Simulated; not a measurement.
**Run report: C2H3FSi, molecular dynamics (part 1 of 5)**

C2H3FSi, computed with RKS CAM-B3LYP-D4/def2-SVP.

It belongs to a series of runs on one base structure; here: dynamics from the highest image of the converged band. Figures and captions count atoms from 1; the log counts them from 0 in places.

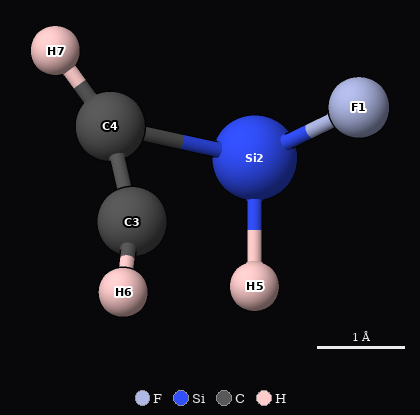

*The structure as given in the input (ball-and-stick view, seen at a tilt; atoms are numbered from 1 in the order of the input).*

Bond lengths as drawn: C–C 1.26 Å, C–H 1.08 to 1.09 Å, C–Si 1.95 Å, F–Si 1.64 Å and H–Si 1.51 Å.

## The input
```yaml
crystal:
  periodic: [false, false, false]
  atoms:
    - { symbol: F, position_ang: [-1.75934, -1.289577, 0.118621] }
    - { symbol: Si, position_ang: [-0.693519, -0.568393, -0.899681] }
    - { symbol: C, position_ang: [0.433854, 0.721448, 0.442487] }
    - { symbol: C, position_ang: [0.977524, -0.354019, 0.075658] }
    - { symbol: H, position_ang: [-1.071962, 0.892694, -0.917393] }
    - { symbol: H, position_ang: [0.29808, 1.637242, 1.001209] }
    - { symbol: H, position_ang: [1.815354, -1.039405, 0.1791] }
basis:
  gaussian: { orbitals: def2-SVP }
hamiltonian:
  xc: cam_b3lyp
  dispersion: d4
md:
  timestep: 0.5
  n_steps: 200
  ensemble: nve
  temperature: 300.0
  initial_velocities: maxwell_boltzmann
  seed: 10346
```

Launched with:
```bash
dft run input.yaml --threads 2 --pin off --max-ram 3072MiB --backend cpu --events-out ev --progress --plain --runs-dir out
```

## Output
```
Engine: dft, x86_64-unknown-linux-gnu
Functional definition: CAM-B3LYP
  parameter alpha = 0.19
  parameter beta = 0.46
  parameter omega = 0.33/bohr
  parameter ac = 0.81
  exchange = (1 - alpha - beta)*b88_x + beta*b88_x_sr(omega) + alpha*exact_x + beta*exact_x_lr(omega)
  correlation = (1 - ac)*vwn5_c + ac*lyp_c
801 factors; integrals over basis functions are off by at most 3.0e-4 eV
275 factors; integrals over basis functions are off by at most 7.2e-7 eV
mean field evaluation 1: about -12702.6445 eV, gradient 4.4e1 eV
mean field evaluation 2: about -12701.0799 eV, gradient 5.3e1 eV
mean field evaluation 4: about -12707.1399 eV, gradient 3.6e0 eV
mean field evaluation 8: about -12707.1827 eV, gradient 5.6e-2 eV
mean field evaluation 16: about -12707.1828 eV, gradient 6.9e-5 eV
mean field -12707.18277324 eV, -466.9803536789 hartree, gradient 6.9e-5 eV, S^2 0.000000; 0 other end points of the search recorded, 0 dependent functions left out
the calculation of the forces begins
reference -12707.18287867 eV, -466.9803575532 hartree; 19, 19 occupied and 56, 56 virtual orbitals, 801 factors
md step     0: t =     0.00 fs  T =   300.0 K  F+E_penalty+E_count = -12707.29398781 eV  E_kin = 0.193890 eV  conserved = -12707.10009782 eV  (26 SCF iters)
these checks for a lower state are left out or cut short: starts, cluster_reference, orbital_swaps, neighbouring_geometries, increment
801 factors; integrals over basis functions are off by at most 3.0e-4 eV
275 factors; integrals over basis functions are off by at most 7.3e-7 eV
mean field -12707.18034237 eV, -466.9802643460 hartree, gradient 1.2e-5 eV, S^2 0.000000; 0 other end points of the search recorded, 0 dependent functions left out
the calculation of the forces begins
reference -12707.18044779 eV, -466.9802682201 hartree; 19, 19 occupied and 56, 56 virtual orbitals, 801 factors
md step     1: t =     0.50 fs  T =   296.5 K  F+E_penalty+E_count = -12707.29166880 eV  E_kin = 0.191613 eV  conserved = -12707.10005553 eV  (34 SCF iters)
[... from here on the SCF iterations and repeated set-up lines of each step are left out, up to the last step ...]
md step     2: t =     1.00 fs  T =   286.6 K  F+E_penalty+E_count = -12707.28519453 eV  E_kin = 0.185241 eV  conserved = -12707.09995355 eV  (34 SCF iters)
md step     3: t =     1.50 fs  T =   272.8 K  F+E_penalty+E_count = -12707.27613765 eV  E_kin = 0.176309 eV  conserved = -12707.09982843 eV  (34 SCF iters)
md step     4: t =     2.00 fs  T =   258.0 K  F+E_penalty+E_count = -12707.26643794 eV  E_kin = 0.166714 eV  conserved = -12707.09972396 eV  (34 SCF iters)
md step     5: t =     2.50 fs  T =   244.6 K  F+E_penalty+E_count = -12707.25772879 eV  E_kin = 0.158057 eV  conserved = -12707.09967204 eV  (33 SCF iters)
md step     6: t =     3.00 fs  T =   233.9 K  F+E_penalty+E_count = -12707.25084074 eV  E_kin = 0.151160 eV  conserved = -12707.09968062 eV  (34 SCF iters)
md step     7: t =     3.50 fs  T =   225.8 K  F+E_penalty+E_count = -12707.24567394 eV  E_kin = 0.145941 eV  conserved = -12707.09973281 eV  (34 SCF iters)
md step     8: t =     4.00 fs  T =   219.2 K  F+E_penalty+E_count = -12707.24145067 eV  E_kin = 0.141653 eV  conserved = -12707.09979770 eV  (33 SCF iters)
md step     9: t =     4.50 fs  T =   212.5 K  F+E_penalty+E_count = -12707.23718608 eV  E_kin = 0.137341 eV  conserved = -12707.09984521 eV  (34 SCF iters)
md step    10: t =     5.00 fs  T =   204.7 K  F+E_penalty+E_count = -12707.23215506 eV  E_kin = 0.132298 eV  conserved = -12707.09985707 eV  (34 SCF iters)
md step    11: t =     5.50 fs  T =   195.5 K  F+E_penalty+E_count = -12707.22618769 eV  E_kin = 0.126358 eV  conserved = -12707.09982965 eV  (34 SCF iters)
md step    12: t =     6.00 fs  T =   185.6 K  F+E_penalty+E_count = -12707.21973140 eV  E_kin = 0.119959 eV  conserved = -12707.09977267 eV  (32 SCF iters)
md step    13: t =     6.50 fs  T =   176.4 K  F+E_penalty+E_count = -12707.21369389 eV  E_kin = 0.113987 eV  conserved = -12707.09970650 eV  (27 SCF iters)
md step    14: t =     7.00 fs  T =   169.4 K  F+E_penalty+E_count = -12707.20911947 eV  E_kin = 0.109463 eV  conserved = -12707.09965685 eV  (28 SCF iters)
md step    15: t =     7.50 fs  T =   165.8 K  F+E_penalty+E_count = -12707.20678165 eV  E_kin = 0.107134 eV  conserved = -12707.09964785 eV  (28 SCF iters)
md step    16: t =     8.00 fs  T =   165.7 K  F+E_penalty+E_count = -12707.20680688 eV  E_kin = 0.107114 eV  conserved = -12707.09969247 eV  (28 SCF iters)
md step    17: t =     8.50 fs  T =   168.2 K  F+E_penalty+E_count = -12707.20847594 eV  E_kin = 0.108690 eV  conserved = -12707.09978600 eV  (27 SCF iters)
md step    18: t =     9.00 fs  T =   170.8 K  F+E_penalty+E_count = -12707.21031944 eV  E_kin = 0.110418 eV  conserved = -12707.09990115 eV  (27 SCF iters)
md step    19: t =     9.50 fs  T =   171.0 K  F+E_penalty+E_count = -12707.21054542 eV  E_kin = 0.110548 eV  conserved = -12707.09999719 eV  (32 SCF iters)
md step    20: t =    10.00 fs  T =   166.6 K  F+E_penalty+E_count = -12707.20767790 eV  E_kin = 0.107644 eV  conserved = -12707.10003424 eV  (33 SCF iters)
md step    21: t =    10.50 fs  T =   156.6 K  F+E_penalty+E_count = -12707.20117181 eV  E_kin = 0.101181 eV  conserved = -12707.09999082 eV  (33 SCF iters)
md step    22: t =    11.00 fs  T =   142.1 K  F+E_penalty+E_count = -12707.19173185 eV  E_kin = 0.091855 eV  conserved = -12707.09987689 eV  (27 SCF iters)
md step    23: t =    11.50 fs  T =   126.0 K  F+E_penalty+E_count = -12707.18115116 eV  E_kin = 0.081419 eV  conserved = -12707.09973208 eV  (26 SCF iters)
md step    24: t =    12.00 fs  T =   111.5 K  F+E_penalty+E_count = -12707.17169486 eV  E_kin = 0.072085 eV  conserved = -12707.09960959 eV  (27 SCF iters)
md step    25: t =    12.50 fs  T =   101.7 K  F+E_penalty+E_count = -12707.16528018 eV  E_kin = 0.065729 eV  conserved = -12707.09955154 eV  (26 SCF iters)
md step    26: t =    13.00 fs  T =    97.9 K  F+E_penalty+E_count = -12707.16282707 eV  E_kin = 0.063257 eV  conserved = -12707.09957006 eV  (26 SCF iters)
md step    27: t =    13.50 fs  T =    99.7 K  F+E_penalty+E_count = -12707.16406496 eV  E_kin = 0.064420 eV  conserved = -12707.09964544 eV  (27 SCF iters)
md step    28: t =    14.00 fs  T =   105.4 K  F+E_penalty+E_count = -12707.16782840 eV  E_kin = 0.068088 eV  conserved = -12707.09974014 eV  (27 SCF iters)
md step    29: t =    14.50 fs  T =   112.7 K  F+E_penalty+E_count = -12707.17263285 eV  E_kin = 0.072815 eV  conserved = -12707.09981813 eV  (26 SCF iters)
md step    30: t =    15.00 fs  T =   119.7 K  F+E_penalty+E_count = -12707.17724063 eV  E_kin = 0.077383 eV  conserved = -12707.09985741 eV  (27 SCF iters)
md step    31: t =    15.50 fs  T =   125.6 K  F+E_penalty+E_count = -12707.18101443 eV  E_kin = 0.081161 eV  conserved = -12707.09985363 eV  (26 SCF iters)
md step    32: t =    16.00 fs  T =   130.2 K  F+E_penalty+E_count = -12707.18399293 eV  E_kin = 0.084175 eV  conserved = -12707.09981834 eV  (27 SCF iters)
md step    33: t =    16.50 fs  T =   134.5 K  F+E_penalty+E_count = -12707.18671444 eV  E_kin = 0.086942 eV  conserved = -12707.09977252 eV  (27 SCF iters)
md step    34: t =    17.00 fs  T =   139.5 K  F+E_penalty+E_count = -12707.18987036 eV  E_kin = 0.090127 eV  conserved = -12707.09974338 eV  (27 SCF iters)
md step    35: t =    17.50 fs  T =   145.7 K  F+E_penalty+E_count = -12707.19388795 eV  E_kin = 0.094136 eV  conserved = -12707.09975196 eV  (26 SCF iters)
md step    36: t =    18.00 fs  T =   152.9 K  F+E_penalty+E_count = -12707.19860510 eV  E_kin = 0.098801 eV  conserved = -12707.09980396 eV  (33 SCF iters)
md step    37: t =    18.50 fs  T =   159.8 K  F+E_penalty+E_count = -12707.20318917 eV  E_kin = 0.103305 eV  conserved = -12707.09988407 eV  (27 SCF iters)
md step    38: t =    19.00 fs  T =   164.7 K  F+E_penalty+E_count = -12707.20638029 eV  E_kin = 0.106420 eV  conserved = -12707.09996029 eV  (33 SCF iters)
md step    39: t =    19.50 fs  T =   165.5 K  F+E_penalty+E_count = -12707.20698826 eV  E_kin = 0.106991 eV  conserved = -12707.09999752 eV  (34 SCF iters)
md step    40: t =    20.00 fs  T =   161.6 K  F+E_penalty+E_count = -12707.20443312 eV  E_kin = 0.104459 eV  conserved = -12707.09997412 eV  (34 SCF iters)
md step    41: t =    20.50 fs  T =   153.5 K  F+E_penalty+E_count = -12707.19907803 eV  E_kin = 0.099185 eV  conserved = -12707.09989262 eV  (33 SCF iters)
md step    42: t =    21.00 fs  T =   143.0 K  F+E_penalty+E_count = -12707.19218981 eV  E_kin = 0.092410 eV  conserved = -12707.09977939 eV  (34 SCF iters)
md step    43: t =    21.50 fs  T =   132.8 K  F+E_penalty+E_count = -12707.18553226 eV  E_kin = 0.085859 eV  conserved = -12707.09967326 eV  (26 SCF iters)
md step    44: t =    22.00 fs  T =   125.6 K  F+E_penalty+E_count = -12707.18076658 eV  E_kin = 0.081158 eV  conserved = -12707.09960871 eV  (27 SCF iters)
md step    45: t =    22.50 fs  T =   122.7 K  F+E_penalty+E_count = -12707.17891571 eV  E_kin = 0.079314 eV  conserved = -12707.09960218 eV  (27 SCF iters)
md step    46: t =    23.00 fs  T =   124.5 K  F+E_penalty+E_count = -12707.18010190 eV  E_kin = 0.080454 eV  conserved = -12707.09964779 eV  (26 SCF iters)
md step    47: t =    23.50 fs  T =   129.8 K  F+E_penalty+E_count = -12707.18362333 eV  E_kin = 0.083898 eV  conserved = -12707.09972543 eV  (27 SCF iters)
md step    48: t =    24.00 fs  T =   136.9 K  F+E_penalty+E_count = -12707.18827236 eV  E_kin = 0.088463 eV  conserved = -12707.09980891 eV  (26 SCF iters)
md step    49: t =    24.50 fs  T =   143.7 K  F+E_penalty+E_count = -12707.19274011 eV  E_kin = 0.092863 eV  conserved = -12707.09987677 eV  (27 SCF iters)
md step    50: t =    25.00 fs  T =   148.6 K  F+E_penalty+E_count = -12707.19596108 eV  E_kin = 0.096046 eV  conserved = -12707.09991554 eV  (27 SCF iters)
md step    51: t =    25.50 fs  T =   150.7 K  F+E_penalty+E_count = -12707.19733396 eV  E_kin = 0.097414 eV  conserved = -12707.09991997 eV  (26 SCF iters)
md step    52: t =    26.00 fs  T =   150.0 K  F+E_penalty+E_count = -12707.19680653 eV  E_kin = 0.096914 eV  conserved = -12707.09989282 eV  (27 SCF iters)
md step    53: t =    26.50 fs  T =   147.0 K  F+E_penalty+E_count = -12707.19482593 eV  E_kin = 0.094981 eV  conserved = -12707.09984531 eV  (26 SCF iters)
md step    54: t =    27.00 fs  T =   142.9 K  F+E_penalty+E_count = -12707.19215077 eV  E_kin = 0.092354 eV  conserved = -12707.09979685 eV  (26 SCF iters)
md step    55: t =    27.50 fs  T =   138.9 K  F+E_penalty+E_count = -12707.18954188 eV  E_kin = 0.089772 eV  conserved = -12707.09976982 eV  (26 SCF iters)
md step    56: t =    28.00 fs  T =   135.6 K  F+E_penalty+E_count = -12707.18741512 eV  E_kin = 0.087635 eV  conserved = -12707.09977974 eV  (27 SCF iters)
md step    57: t =    28.50 fs  T =   132.7 K  F+E_penalty+E_count = -12707.18561031 eV  E_kin = 0.085786 eV  conserved = -12707.09982473 eV  (27 SCF iters)
md step    58: t =    29.00 fs  T =   129.3 K  F+E_penalty+E_count = -12707.18343276 eV  E_kin = 0.083551 eV  conserved = -12707.09988146 eV  (27 SCF iters)
md step    59: t =    29.50 fs  T =   123.9 K  F+E_penalty+E_count = -12707.18001314 eV  E_kin = 0.080098 eV  conserved = -12707.09991528 eV  (26 SCF iters)
md step    60: t =    30.00 fs  T =   116.0 K  F+E_penalty+E_count = -12707.17483908 eV  E_kin = 0.074941 eV  conserved = -12707.09989806 eV  (26 SCF iters)
md step    61: t =    30.50 fs  T =   105.8 K  F+E_penalty+E_count = -12707.16818144 eV  E_kin = 0.068355 eV  conserved = -12707.09982595 eV  (26 SCF iters)
md step    62: t =    31.00 fs  T =    95.1 K  F+E_penalty+E_count = -12707.16115553 eV  E_kin = 0.061433 eV  conserved = -12707.09972220 eV  (26 SCF iters)
md step    63: t =    31.50 fs  T =    86.2 K  F+E_penalty+E_count = -12707.15535627 eV  E_kin = 0.055728 eV  conserved = -12707.09962819 eV  (25 SCF iters)
md step    64: t =    32.00 fs  T =    81.5 K  F+E_penalty+E_count = -12707.15223298 eV  E_kin = 0.052652 eV  conserved = -12707.09958076 eV  (25 SCF iters)
md step    65: t =    32.50 fs  T =    81.9 K  F+E_penalty+E_count = -12707.15252423 eV  E_kin = 0.052929 eV  conserved = -12707.09959542 eV  (27 SCF iters)
md step    66: t =    33.00 fs  T =    87.2 K  F+E_penalty+E_count = -12707.15601079 eV  E_kin = 0.056348 eV  conserved = -12707.09966254 eV  (26 SCF iters)
md step    67: t =    33.50 fs  T =    95.8 K  F+E_penalty+E_count = -12707.16165141 eV  E_kin = 0.061895 eV  conserved = -12707.09975641 eV  (26 SCF iters)
md step    68: t =    34.00 fs  T =   105.4 K  F+E_penalty+E_count = -12707.16797229 eV  E_kin = 0.068124 eV  conserved = -12707.09984870 eV  (26 SCF iters)
md step    69: t =    34.50 fs  T =   113.9 K  F+E_penalty+E_count = -12707.17350954 eV  E_kin = 0.073592 eV  conserved = -12707.09991777 eV  (26 SCF iters)
md step    70: t =    35.00 fs  T =   119.5 K  F+E_penalty+E_count = -12707.17715769 eV  E_kin = 0.077206 eV  conserved = -12707.09995128 eV  (27 SCF iters)
md step    71: t =    35.50 fs  T =   121.3 K  F+E_penalty+E_count = -12707.17837236 eV  E_kin = 0.078427 eV  conserved = -12707.09994557 eV  (27 SCF iters)
md step    72: t =    36.00 fs  T =   119.6 K  F+E_penalty+E_count = -12707.17723026 eV  E_kin = 0.077325 eV  conserved = -12707.09990524 eV  (27 SCF iters)
md step    73: t =    36.50 fs  T =   115.3 K  F+E_penalty+E_count = -12707.17435337 eV  E_kin = 0.074510 eV  conserved = -12707.09984354 eV  (27 SCF iters)
md step    74: t =    37.00 fs  T =   109.7 K  F+E_penalty+E_count = -12707.17069706 eV  E_kin = 0.070916 eV  conserved = -12707.09978066 eV  (28 SCF iters)
md step    75: t =    37.50 fs  T =   104.4 K  F+E_penalty+E_count = -12707.16722948 eV  E_kin = 0.067491 eV  conserved = -12707.09973880 eV  (26 SCF iters)
md step    76: t =    38.00 fs  T =   100.4 K  F+E_penalty+E_count = -12707.16459024 eV  E_kin = 0.064858 eV  conserved = -12707.09973225 eV  (27 SCF iters)
md step    77: t =    38.50 fs  T =    97.7 K  F+E_penalty+E_count = -12707.16287439 eV  E_kin = 0.063115 eV  conserved = -12707.09975944 eV  (27 SCF iters)
md step    78: t =    39.00 fs  T =    95.7 K  F+E_penalty+E_count = -12707.16166324 eV  E_kin = 0.061862 eV  conserved = -12707.09980161 eV  (28 SCF iters)
md step    79: t =    39.50 fs  T =    93.6 K  F+E_penalty+E_count = -12707.16031369 eV  E_kin = 0.060482 eV  conserved = -12707.09983186 eV  (27 SCF iters)
md step    80: t =    40.00 fs  T =    90.6 K  F+E_penalty+E_count = -12707.15836876 eV  E_kin = 0.058539 eV  conserved = -12707.09982935 eV  (26 SCF iters)
md step    81: t =    40.50 fs  T =    86.8 K  F+E_penalty+E_count = -12707.15587409 eV  E_kin = 0.056083 eV  conserved = -12707.09979063 eV  (27 SCF iters)
md step    82: t =    41.00 fs  T =    83.1 K  F+E_penalty+E_count = -12707.15343006 eV  E_kin = 0.053699 eV  conserved = -12707.09973137 eV  (26 SCF iters)
md step    83: t =    41.50 fs  T =    80.9 K  F+E_penalty+E_count = -12707.15195330 eV  E_kin = 0.052275 eV  conserved = -12707.09967802 eV  (27 SCF iters)
md step    84: t =    42.00 fs  T =    81.4 K  F+E_penalty+E_count = -12707.15227350 eV  E_kin = 0.052620 eV  conserved = -12707.09965356 eV  (27 SCF iters)
md step    85: t =    42.50 fs  T =    85.3 K  F+E_penalty+E_count = -12707.15476979 eV  E_kin = 0.055100 eV  conserved = -12707.09966981 eV  (28 SCF iters)
md step    86: t =    43.00 fs  T =    92.0 K  F+E_penalty+E_count = -12707.15919571 eV  E_kin = 0.059474 eV  conserved = -12707.09972170 eV  (28 SCF iters)
md step    87: t =    43.50 fs  T =   100.5 K  F+E_penalty+E_count = -12707.16474674 eV  E_kin = 0.064952 eV  conserved = -12707.09979452 eV  (27 SCF iters)
md step    88: t =    44.00 fs  T =   109.0 K  F+E_penalty+E_count = -12707.17029179 eV  E_kin = 0.070423 eV  conserved = -12707.09986874 eV  (26 SCF iters)
md step    89: t =    44.50 fs  T =   115.6 K  F+E_penalty+E_count = -12707.17466752 eV  E_kin = 0.074739 eV  conserved = -12707.09992868 eV  (26 SCF iters)
md step    90: t =    45.00 fs  T =   119.1 K  F+E_penalty+E_count = -12707.17693816 eV  E_kin = 0.076976 eV  conserved = -12707.09996211 eV  (26 SCF iters)
md step    91: t =    45.50 fs  T =   118.6 K  F+E_penalty+E_count = -12707.17659460 eV  E_kin = 0.076633 eV  conserved = -12707.09996157 eV  (26 SCF iters)
md step    92: t =    46.00 fs  T =   114.1 K  F+E_penalty+E_count = -12707.17367874 eV  E_kin = 0.073755 eV  conserved = -12707.09992382 eV  (27 SCF iters)
md step    93: t =    46.50 fs  T =   106.7 K  F+E_penalty+E_count = -12707.16881973 eV  E_kin = 0.068965 eV  conserved = -12707.09985462 eV  (27 SCF iters)
md step    94: t =    47.00 fs  T =    98.0 K  F+E_penalty+E_count = -12707.16313226 eV  E_kin = 0.063362 eV  conserved = -12707.09977064 eV  (26 SCF iters)
md step    95: t =    47.50 fs  T =    90.1 K  F+E_penalty+E_count = -12707.15794623 eV  E_kin = 0.058249 eV  conserved = -12707.09969750 eV  (25 SCF iters)
md step    96: t =    48.00 fs  T =    84.7 K  F+E_penalty+E_count = -12707.15440820 eV  E_kin = 0.054748 eV  conserved = -12707.09965989 eV  (26 SCF iters)
md step    97: t =    48.50 fs  T =    82.7 K  F+E_penalty+E_count = -12707.15310653 eV  E_kin = 0.053438 eV  conserved = -12707.09966829 eV  (26 SCF iters)
md step    98: t =    49.00 fs  T =    83.9 K  F+E_penalty+E_count = -12707.15392072 eV  E_kin = 0.054210 eV  conserved = -12707.09971060 eV  (25 SCF iters)
md step    99: t =    49.50 fs  T =    87.3 K  F+E_penalty+E_count = -12707.15620808 eV  E_kin = 0.056450 eV  conserved = -12707.09975823 eV  (26 SCF iters)
md step   100: t =    50.00 fs  T =    92.0 K  F+E_penalty+E_count = -12707.15923604 eV  E_kin = 0.059453 eV  conserved = -12707.09978346 eV  (27 SCF iters)
md step   101: t =    50.50 fs  T =    97.2 K  F+E_penalty+E_count = -12707.16260073 eV  E_kin = 0.062824 eV  conserved = -12707.09977649 eV  (26 SCF iters)
md step   102: t =    51.00 fs  T =   103.1 K  F+E_penalty+E_count = -12707.16637919 eV  E_kin = 0.066629 eV  conserved = -12707.09974983 eV  (26 SCF iters)
md step   103: t =    51.50 fs  T =   110.2 K  F+E_penalty+E_count = -12707.17094833 eV  E_kin = 0.071221 eV  conserved = -12707.09972775 eV  (26 SCF iters)
md step   104: t =    52.00 fs  T =   119.0 K  F+E_penalty+E_count = -12707.17662330 eV  E_kin = 0.076893 eV  conserved = -12707.09972982 eV  (26 SCF iters)
md step   105: t =    52.50 fs  T =   129.4 K  F+E_penalty+E_count = -12707.18335923 eV  E_kin = 0.083599 eV  conserved = -12707.09976032 eV  (26 SCF iters)
md step   106: t =    53.00 fs  T =   140.6 K  F+E_penalty+E_count = -12707.19067740 eV  E_kin = 0.090868 eV  conserved = -12707.09980927 eV  (26 SCF iters)
md step   107: t =    53.50 fs  T =   151.6 K  F+E_penalty+E_count = -12707.19780948 eV  E_kin = 0.097949 eV  conserved = -12707.09986039 eV  (26 SCF iters)
md step   108: t =    54.00 fs  T =   161.0 K  F+E_penalty+E_count = -12707.20393987 eV  E_kin = 0.104040 eV  conserved = -12707.09990027 eV  (26 SCF iters)
md step   109: t =    54.50 fs  T =   167.9 K  F+E_penalty+E_count = -12707.20841723 eV  E_kin = 0.108495 eV  conserved = -12707.09992187 eV  (28 SCF iters)
md step   110: t =    55.00 fs  T =   171.7 K  F+E_penalty+E_count = -12707.21087858 eV  E_kin = 0.110956 eV  conserved = -12707.09992236 eV  (27 SCF iters)
md step   111: t =    55.50 fs  T =   172.4 K  F+E_penalty+E_count = -12707.21130095 eV  E_kin = 0.111400 eV  conserved = -12707.09990073 eV  (27 SCF iters)
md step   112: t =    56.00 fs  T =   170.4 K  F+E_penalty+E_count = -12707.21001428 eV  E_kin = 0.110155 eV  conserved = -12707.09985905 eV  (27 SCF iters)
md step   113: t =    56.50 fs  T =   166.9 K  F+E_penalty+E_count = -12707.20767648 eV  E_kin = 0.107875 eV  conserved = -12707.09980165 eV  (27 SCF iters)
```

Cost: the CAM-B3LYP-D4/def2-SVP dynamics run behind this (7 atoms in its input) took 4 min of wall time on 2 threads of AMD EPYC 7B13 (Zen 3), with a peak memory of 0.18 GiB. The host was shared with other jobs. The program was a development build.
